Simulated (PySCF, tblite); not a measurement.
**C₇H₈O₂S: geometry, infrared bands and NMR shifts**

What infrared bands and NMR shifts should C₇H₈O₂S (`O=C(O)CCc1cccs1`) show?

Programs: tblite 0.8.0 and PySCF 2.14.0, with density-fitted response routines of our own. Each step states its level of theory. These are calculated values for one molecule in the gas phase, unless marked as measured. Atoms are numbered from 0 throughout.

### Step 1. Starting geometry

18 atoms, charge 0, multiplicity 1; geometry from: force field or distance geometry start.

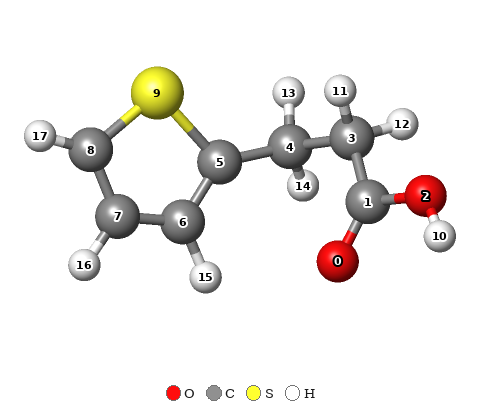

As it starts; oxygen red, carbon grey, sulfur yellow, hydrogen white, atoms numbered.

### Step 2. Optimising the geometry with GFN2-xTB

The job: settings as JSON, then the geometry in Å.

```
{"job": {"kind": "relax", "xc": "GFN2-xTB", "basis": "xTB"}, "charge": 0, "multiplicity": 1}
O      1.541100     0.520800     1.146200
C      2.070600     0.531700     0.018700
O      3.163600     1.411700    -0.135000
C      1.713600    -0.285300    -1.143900
C      0.544400    -1.218700    -0.938500
C     -0.738700    -0.568600    -0.620200
C     -1.386600    -0.240000     0.507700
C     -2.581700     0.352700     0.434900
C     -3.111700     0.601500    -0.794100
S     -1.919400     0.008600    -1.877200
H      3.464700     2.009600     0.600500
H      1.489400     0.352500    -2.025200
H      2.628300    -0.871900    -1.423700
H      0.474000    -1.782700    -1.931700
H      0.785500    -2.035200    -0.210800
H     -0.933800    -0.475200     1.527700
H     -3.165200     0.639000     1.351700
H     -4.047000     1.055900    -1.028200
```

Launch:

```console
> OMP_NUM_THREADS=1 python probes_run.py task.json out
```

The driver reads the jobs from task.json and runs them one after another.

**Question.** This job is followed by: GFN2-xTB harmonic vibrations, gas phase; GIAO PBE0/pcSseg-1 NMR shielding, non-relativistic, gas phase. What will the session give for the following? strongest single infrared mode (GFN2-xTB); zero-point energy (GFN2-xTB); 13C shifts against TMS (PBE0/pcSseg-1); 1H shifts against TMS (PBE0/pcSseg-1, means over atoms taken as alike); 17O shifts against H2O (PBE0/pcSseg-1); 33S shifts against CS2 (PBE0/pcSseg-1); surface potential, least and greatest.

As calculated:

```
                                                              quantity                                              value
                             strongest single infrared mode (GFN2-xTB)                              1797 cm⁻¹, 381 km/mol
                                          zero-point energy (GFN2-xTB)                                      84.3 kcal/mol
                                13C shifts against TMS (PBE0/pcSseg-1)  177.4, 153.7, 133.1, 132.5, 131.2, 40.7, 29.2 ppm
1H shifts against TMS (PBE0/pcSseg-1, means over atoms taken as alike)             7.12, 7.06, 6.98, 6.00, 3.24, 2.62 ppm
                                17O shifts against H2O (PBE0/pcSseg-1)                                   427.6, 218.5 ppm
                                33S shifts against CS2 (PBE0/pcSseg-1)                                            221 ppm
                                 surface potential, least and greatest                                 -1.46 V and 2.30 V
```

**Reading.** Relaxing lowered the energy by 1.120 eV in 113 steps; the close pair that moved most is C5–S9, from 1.819 to 1.736 Å. All 48 modes are real, so the xTB geometry is a minimum. The strongest single mode, at 1797 cm⁻¹, moves mainly C1 and O0. Unscaled tight-binding wavenumbers are off by several per cent, some by more. Its intensities can rank the bands wrongly. At PBE0/pcSseg-1: The widest tensor belongs to O0: span 635 ppm, with a paramagnetic part of -497 ppm. NICS(1)zz of -26 ppm above the planar ring from C5 marks a diatropic (aromatic) ring current. At PBE0/pcSseg-1, counted by nearest atom on the grid, the HOMO lies on C5, C8 about 29 % each; C6, C7 about 12 % each, the LUMO on C5, C8 about 21 % each; S9 18 %.

Wall times with 18 atoms in the input: PBE0/pcSseg-1 NMR shielding in PySCF, 50 s, on one thread of Arm Neoverse V1. The hosts were shared with other jobs.
